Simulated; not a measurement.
# A ladder of methods for C2H4O2Si (SMILES C=C1O[SiH2]O1)

The species is C2H4O2Si (9 atoms), meant as a singlet with charge 0. SMILES: `C=C1O[SiH2]O1`. The shape was relaxed beforehand at r2SCAN/def2-SVP.

```xyz
9

C     0.5321    1.3711   -1.1400
C     0.1584    0.3861   -0.3255
O    -0.5872    0.4829    0.8391
Si   -0.4469   -1.2087    0.9933
O     0.4267   -0.9680   -0.4501
H     0.2435    2.3957   -0.9095
H     1.1216    1.1393   -2.0260
H    -1.7131   -1.9673    0.8513
H     0.3534   -1.6774    2.1503
```

Each level gives the dissociation energy of the H6–C1 bond into doublet H and doublet C2H3O2Si (shapes relaxed at r2SCAN/def2-SVP, no zero-point term) (eV). The values are calculated.

```json
{"level": "HF/def2-SVP", "kind": "Hartree–Fock", "program": "unnamed code", "value (eV)": "4.18"}
{"level": "PBE/def2-SVP", "kind": "GGA", "program": "unnamed code", "value (eV)": "5.18"}
{"level": "r2SCAN/def2-SVP", "kind": "meta-GGA", "program": "unnamed code", "value (eV)": "5.14"}
{"level": "B3LYP/def2-SVP", "kind": "global hybrid", "program": "unnamed code", "value (eV)": "5.26"}
{"level": "PBE0-D4/def2-SVP", "kind": "global hybrid", "program": "unnamed code", "value (eV)": "5.22"}
```

The values span 4.18 to 5.26 eV. Spin contamination of the reference (⟨S²⟩ at least 0.1 too high) touches HF/def2-SVP (up to 0.17 too high). Hartree–Fock misses the correlation of the electron pair that is broken and comes out low. Measured bond enthalpies also hold zero-point and thermal terms, a few tenths of an eV less.

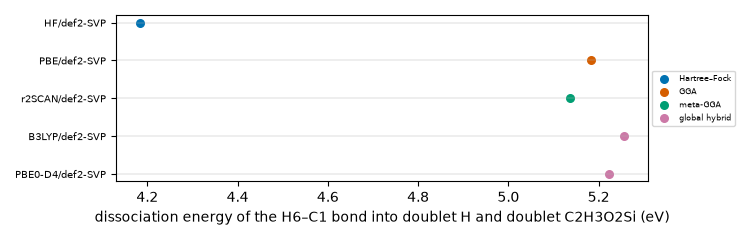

The values of the table, level by level.

Timing: 15 timed runs behind this took 0.04 to 7.8 s of wall time each (median 2.3 s), on one thread of Intel Xeon Platinum 8259CL (Skylake/Cascade Lake). Launch command of the longest: `dft run in.yaml --threads 1 --pin off --max-ram 3480MiB --events-out events.jsonl --progress --plain --runs-dir runs`. The hosts were shared, and the program was a development build.
